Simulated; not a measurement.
# Cl2H3NOZr: molecular dynamics, part 2 of 2

The plan is to follow the molecule's vibrations and see whether its bonds hold. The start is relaxed first. Runs: 250 steps of 1 fs under a Nosé-Hoover thermostat, set from 500 K to 125 K by a schedule; 250 steps of 0.25 fs under a Nosé-Hoover thermostat at 400 K.

RKS PBE-D4/def2-SVP. Earlier steps stand in the parts before.

## Step 9: Run 2

250 steps of 0.25 fs under a Nosé-Hoover thermostat at 400 K, from the relaxed start.

Input file input.yaml:

```yaml
crystal:
  periodic: [false, false, false]
  atoms:
    - { symbol: Zr, position_ang: [-0.02359, -0.04046, 0.126558] }
    - { symbol: "N", position_ang: [0.051875, 0.106526, 2.136268] }
    - { symbol: H, position_ang: [-0.375305, -0.522564, 2.825187] }
    - { symbol: H, position_ang: [0.54589, 0.856307, 2.63727] }
    - { symbol: Cl, position_ang: [2.200292, -0.199947, -0.702057] }
    - { symbol: Cl, position_ang: [-1.010095, 1.943618, -0.738232] }
    - { symbol: O, position_ang: [-1.062038, -1.601994, -0.228887] }
    - { symbol: H, position_ang: [-1.542129, -2.329086, -0.650707] }
basis:
  gaussian: { orbitals: def2-SVP }
hamiltonian:
  xc: pbe
  dispersion: d4
md:
  timestep: 0.25
  n_steps: 250
  ensemble: nvt_nose_hoover
  temperature: 400.0
  initial_velocities: maxwell_boltzmann
  seed: 977108
  nose_hoover: { tau: 1.0, chain_length: 1 }
```

On the command line:

```
$ dft run input.yaml --threads 4 --pin off --max-ram 5120MiB --backend cpu --events-out ev --progress --plain --runs-dir out
```

The program printed, cut to the lines that bear on the results:

```text
Warning: RAYON_NUM_THREADS=4 ignored (pool sized by the plan → 4); use --threads N
[...]
Functional definition: PBE
[...]
1157 factors; their error is unknown
[...]
mean field -29894.75463375 eV, -1098.6119693977 hartree, gradient 4.7e-5 eV, S^2 0.000000; 0 other end points of the search recorded, 0 dependent functions left out
[...]
reference -29894.75472123 eV, -1098.6119726126 hartree; 32, 32 occupied and 78, 78 virtual orbitals, 1157 factors
md step     0: t =     0.00 fs  T =   400.0 K  F+E_penalty+E_count = -29894.96989113 eV  E_kin = 0.310224 eV  conserved = -29894.65966713 eV  (30 SCF iters)
[...]
md step    17: t =     4.25 fs  T =   487.4 K  F+E_penalty+E_count = -29894.90553078 eV  E_kin = 0.377970 eV  conserved = -29894.65937828 eV  (33 SCF iters, 3 dispersion substeps)
[...]
md step    34: t =     8.50 fs  T =   630.1 K  F+E_penalty+E_count = -29894.85492801 eV  E_kin = 0.488647 eV  conserved = -29894.65919920 eV  (32 SCF iters, 3 dispersion substeps)
[...]
md step    51: t =    12.75 fs  T =   540.7 K  F+E_penalty+E_count = -29894.81737166 eV  E_kin = 0.419367 eV  conserved = -29894.65937703 eV  (32 SCF iters, 3 dispersion substeps)
[...]
md step    68: t =    17.00 fs  T =   410.0 K  F+E_penalty+E_count = -29894.80286075 eV  E_kin = 0.318017 eV  conserved = -29894.65966598 eV  (33 SCF iters, 3 dispersion substeps)
md step    69: t =    17.25 fs  T =   456.5 K  F+E_penalty+E_count = -29894.79238885 eV  E_kin = 0.354007 eV  conserved = -29894.65962346 eV  (33 SCF iters, 3 dispersion substeps)
md step    70: t =    17.50 fs  T =   493.4 K  F+E_penalty+E_count = -29894.77639136 eV  E_kin = 0.382657 eV  conserved = -29894.65953751 eV  (33 SCF iters, 3 dispersion substeps)
```

## Step 10: The output, continued: dynamics from the start

Output, continued, cut to the lines that bear on the results:

```text
md step    71: t =    17.75 fs  T =   513.2 K  F+E_penalty+E_count = -29894.75551361 eV  E_kin = 0.397993 eV  conserved = -29894.65940658 eV  (33 SCF iters, 3 dispersion substeps)
[...]
md step    93: t =    23.25 fs  T =   312.7 K  F+E_penalty+E_count = -29894.66819922 eV  E_kin = 0.242517 eV  conserved = -29894.65912671 eV  (33 SCF iters, 3 dispersion substeps)
[...]
md step   115: t =    28.75 fs  T =   398.8 K  F+E_penalty+E_count = -29894.66140581 eV  E_kin = 0.309318 eV  conserved = -29894.65931669 eV  (33 SCF iters, 3 dispersion substeps)
[...]
md step   137: t =    34.25 fs  T =   464.0 K  F+E_penalty+E_count = -29894.61921776 eV  E_kin = 0.359836 eV  conserved = -29894.65918988 eV  (33 SCF iters, 3 dispersion substeps)
[...]
md step   159: t =    39.75 fs  T =   336.9 K  F+E_penalty+E_count = -29894.59393989 eV  E_kin = 0.261292 eV  conserved = -29894.65924944 eV  (33 SCF iters, 3 dispersion substeps)
md step   160: t =    40.00 fs  T =   334.8 K  F+E_penalty+E_count = -29894.57041463 eV  E_kin = 0.259651 eV  conserved = -29894.65906100 eV  (33 SCF iters, 3 dispersion substeps)
md step   161: t =    40.25 fs  T =   341.4 K  F+E_penalty+E_count = -29894.54825658 eV  E_kin = 0.264796 eV  conserved = -29894.65887102 eV  (33 SCF iters, 3 dispersion substeps)
```

## Step 11: More of the same log: dynamics from the start

Output, continued, cut to the lines that bear on the results:

```text
md step   162: t =    40.50 fs  T =   360.9 K  F+E_penalty+E_count = -29894.53014038 eV  E_kin = 0.279877 eV  conserved = -29894.65870590 eV  (33 SCF iters, 3 dispersion substeps)
[...]
md step   180: t =    45.00 fs  T =   229.2 K  F+E_penalty+E_count = -29894.64659325 eV  E_kin = 0.177782 eV  conserved = -29894.65945603 eV  (33 SCF iters, 3 dispersion substeps)
[...]
md step   198: t =    49.50 fs  T =   218.2 K  F+E_penalty+E_count = -29894.67442574 eV  E_kin = 0.169214 eV  conserved = -29894.65966777 eV  (33 SCF iters, 3 dispersion substeps)
[...]
md step   216: t =    54.00 fs  T =   331.0 K  F+E_penalty+E_count = -29894.64759833 eV  E_kin = 0.256707 eV  conserved = -29894.65961627 eV  (32 SCF iters, 3 dispersion substeps)
[...]
Total energy: -29894.47646206 eV, -1098.6017467766 hartree
Atom 0 at    -0.004207    -0.159231     0.139296 Å, force    -0.152107     0.227735     1.574530 eV/Å
Atom 1 at    -0.121998     0.426543     2.129655 Å, force    -0.692965    -1.905261    -2.608947 eV/Å
Atom 2 at    -0.890795     0.334949     2.759574 Å, force    -1.277421    -0.354247     0.595035 eV/Å
Atom 3 at     0.550964     0.896034     2.648847 Å, force     2.254234     1.481612     1.209027 eV/Å
Atom 4 at     2.150690     0.034069    -0.789416 Å, force     0.457510    -0.341611    -0.040403 eV/Å
Atom 5 at    -0.813983     1.822729    -0.660196 Å, force    -0.673380     1.018283    -0.752149 eV/Å
Atom 6 at    -1.281026    -1.527704    -0.283667 Å, force     0.295151     0.050503     0.156244 eV/Å
Atom 7 at    -2.046475    -2.082331    -0.460184 Å, force    -0.211023    -0.177015    -0.133337 eV/Å
Dipole moment:    -0.407287    -0.517727     0.460409 e Å
```

Wall time 6 min (4 threads of Arm Neoverse V2, shared host); peak memory 0.16 GiB.

## Step 12: Frames and traces

The trajectory, every 13 steps (energies from step 0):

```
time (fs)  T (K)  potential energy change (meV/atom)  conserved energy change (meV/atom)
      0.0    400                                 0.0                                0.00
      3.2    495                                12.8                                0.07
      6.5    268                                 6.8                                0.01
      9.8    369                                10.7                                0.01
     13.0    624                                20.7                                0.04
     16.2    285                                20.4                                0.01
     19.5    388                                37.4                                0.10
     22.8    287                                33.7                                0.05
     26.0    379                                35.3                                0.04
     29.2    547                                42.9                                0.08
     32.5    249                                34.9                                0.01
     35.8    492                                55.3                                0.11
     39.0    360                                40.0                                0.01
     42.2    595                                44.1                                0.04
     45.5    353                                42.1                                0.04
     48.8    182                                38.3                                0.01
     52.0    505                                54.2                                0.13
     55.2    358                                41.8                                0.02
     58.5    527                                59.9                                0.10
     61.8    286                                53.1                                0.04
     62.5    397                                61.7                                0.10
```

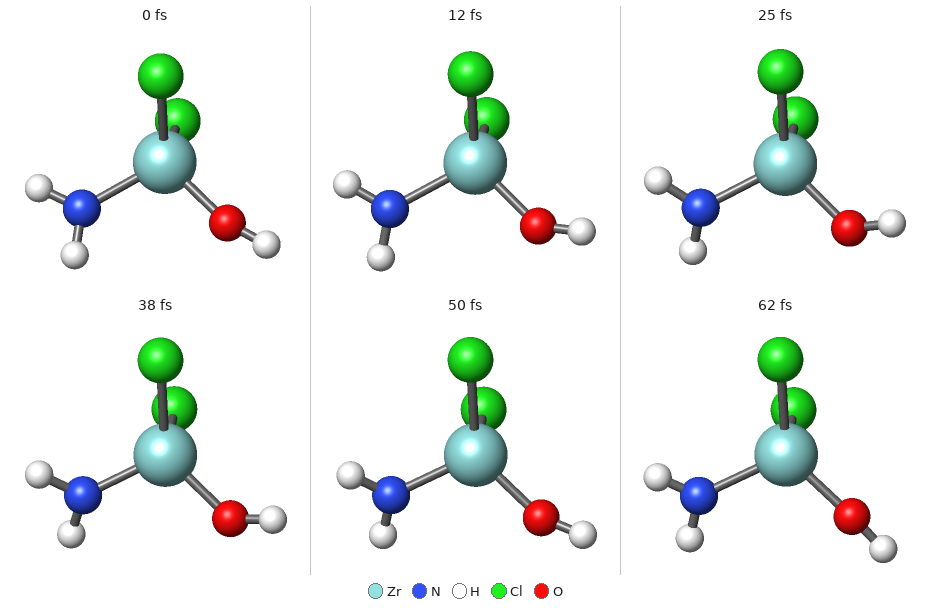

The system at six times, viewed from a chosen angle. Sticks join atoms within a bonding distance in each frame.

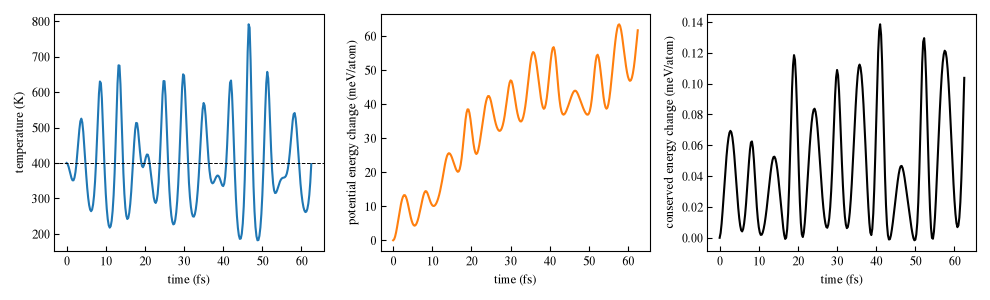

Traces against time; each panel has its own scale. The dashed line is the set temperature.

## Step 13: Positions and forces

Positions (Å) and forces (eV/Å):

```xyz
8
time_fs=7.8 T=464 dE=0.1057
Zr   -0.021   -0.063    0.127   -0.077    0.294    0.584
N     0.040    0.138    2.170    0.153   -0.400   -2.736
H    -0.562   -0.295    2.825   -0.951   -0.756    1.209
H     0.570    0.868    2.588    0.797    1.084    0.791
Cl    2.209   -0.174   -0.717   -0.183   -0.028    0.077
Cl   -1.000    1.960   -0.736    0.139   -0.372    0.104
O    -1.106   -1.613   -0.218    0.174    0.202   -0.089
H    -1.429   -2.310   -0.810   -0.052   -0.024    0.061
8
time_fs=15.5 T=242 dE=0.1815
Zr   -0.018   -0.088    0.131   -0.078    0.709    0.585
N     0.020    0.172    2.168   -0.463    0.531    0.647
H    -0.754   -0.013    2.871    0.871   -0.043   -0.943
H     0.624    0.900    2.634   -0.379   -0.642   -0.539
Cl    2.217   -0.143   -0.735   -0.350   -0.087    0.154
Cl   -0.986    1.973   -0.732    0.228   -0.683    0.178
O    -1.154   -1.620   -0.210    0.228    0.031   -0.449
H    -1.305   -2.263   -0.935   -0.056    0.185    0.366
8
time_fs=23.5 T=346 dE=0.3154
Zr   -0.015   -0.111    0.140   -0.037    0.996    0.087
N    -0.008    0.215    2.147   -0.480    0.819    1.115
H    -0.893    0.197    2.772    1.721   -0.041   -1.012
H     0.726    0.860    2.590   -1.183   -0.955   -0.531
Cl    2.219   -0.110   -0.751   -0.431   -0.159    0.226
Cl   -0.966    1.975   -0.724    0.240   -0.826    0.207
O    -1.196   -1.619   -0.210    0.316   -0.088   -0.607
H    -1.233   -2.223   -0.988   -0.146    0.255    0.516
8
time_fs=31.2 T=344 dE=0.3249
Zr   -0.012   -0.132    0.151   -0.006    1.012   -0.935
N    -0.045    0.274    2.100    0.225   -0.875   -1.300
H    -0.876    0.355    2.638   -1.212    0.015    1.026
H     0.720    0.734    2.538    1.070    0.761    0.810
Cl    2.214   -0.072   -0.767   -0.413   -0.235    0.282
Cl   -0.936    1.962   -0.710    0.175   -0.798    0.162
O    -1.233   -1.607   -0.217    0.320   -0.142   -0.502
H    -1.263   -2.224   -0.985   -0.159    0.262    0.458
8
time_fs=39.0 T=360 dE=0.3199
Zr   -0.009   -0.145    0.156   -0.006    0.821   -1.555
N    -0.075    0.323    2.059    0.332   -0.146    0.830
H    -0.880    0.450    2.656   -0.777   -0.147    0.346
H     0.708    0.695    2.593    0.543    0.242    0.086
Cl    2.201   -0.040   -0.777   -0.273   -0.286    0.270
Cl   -0.905    1.935   -0.694    0.039   -0.574    0.011
O    -1.256   -1.588   -0.230    0.206   -0.198   -0.343
H    -1.399   -2.256   -0.934   -0.065    0.287    0.355
8
time_fs=47.0 T=689 dE=0.3473
Zr   -0.006   -0.154    0.152   -0.149    0.675   -0.601
N    -0.103    0.381    2.069    0.580    0.096    1.887
H    -0.967    0.442    2.676    1.097   -0.092   -0.538
H     0.766    0.696    2.616   -1.492   -0.326   -0.727
Cl    2.183   -0.009   -0.784   -0.006   -0.315    0.190
Cl   -0.869    1.895   -0.676   -0.190   -0.116   -0.255
O    -1.271   -1.565   -0.247    0.200   -0.002   -0.027
H    -1.628   -2.266   -0.817   -0.041    0.081    0.071
8
time_fs=54.8 T=353 dE=0.3117
Zr   -0.005   -0.158    0.144   -0.252    0.504    0.693
N    -0.118    0.417    2.104    0.397   -0.658   -0.182
H    -0.955    0.394    2.705    0.245    0.000   -0.027
H     0.699    0.771    2.632   -0.372    0.024   -0.089
Cl    2.165    0.015   -0.787    0.247   -0.328    0.079
Cl   -0.839    1.857   -0.664   -0.431    0.429   -0.520
O    -1.277   -1.545   -0.265    0.114   -0.072    0.015
H    -1.853   -2.217   -0.660    0.052    0.102    0.032
8
time_fs=62.5 T=397 dE=0.4935
Zr   -0.004   -0.159    0.139   -0.152    0.228    1.575
N    -0.122    0.426    2.130   -0.693   -1.905   -2.609
H    -0.891    0.335    2.760   -1.277   -0.354    0.595
H     0.551    0.896    2.649    2.254    1.482    1.209
Cl    2.151    0.034   -0.789    0.458   -0.342   -0.040
Cl   -0.814    1.823   -0.660   -0.673    1.018   -0.752
O    -1.281   -1.528   -0.284    0.295    0.051    0.156
H    -2.046   -2.082   -0.460   -0.211   -0.177   -0.133
```

Reading of run 2. Against a set 400 K the second half averages 389 K with a spread of 131 K. A thermostat time of 1 fs is as short as the fastest vibrations or shorter, so the thermostat can drive swings of its own. The conserved energy strays from its start by at most 0.14 meV/atom, 0.4 % of the mean kinetic energy, which is good for a step of 0.25 fs. The bonds all hold.

## Step 14: Results

What follows sums up all 2 parts.

| quantity | value |
| --- | --- |
| relaxation of the start | 18 moves, 1.149 eV lower |
| run 1: length | 250 steps of 1 fs |
| run 1: temperature, first and last step | 500 and 373 K |
| run 1: temperature, second half | mean 274 K, from 115 to 388 K |
| run 1: potential energy, second half | +26 meV/atom from this run's first step |
| run 1: largest change of the conserved energy | 0.61 meV/atom |
| run 1: bonds formed or broken | 0 |
| run 2: length | 250 steps of 0.25 fs |
| run 2: temperature, first and last step | 400 and 397 K |
| run 2: temperature, second half | mean 389 K, from 182 to 791 K |
| run 2: potential energy, second half | +46 meV/atom from this run's first step |
| run 2: largest change of the conserved energy | 0.14 meV/atom |
| run 2: bonds formed or broken | 0 |

In words: Mean temperatures of the second halves: 274 K, 389 K. No bond formed or broke in any run. A run of 62 fs with 8 atoms shows the motion but fixes no equilibrium value. The nuclei move classically, without zero-point motion, which matters most for hydrogen.
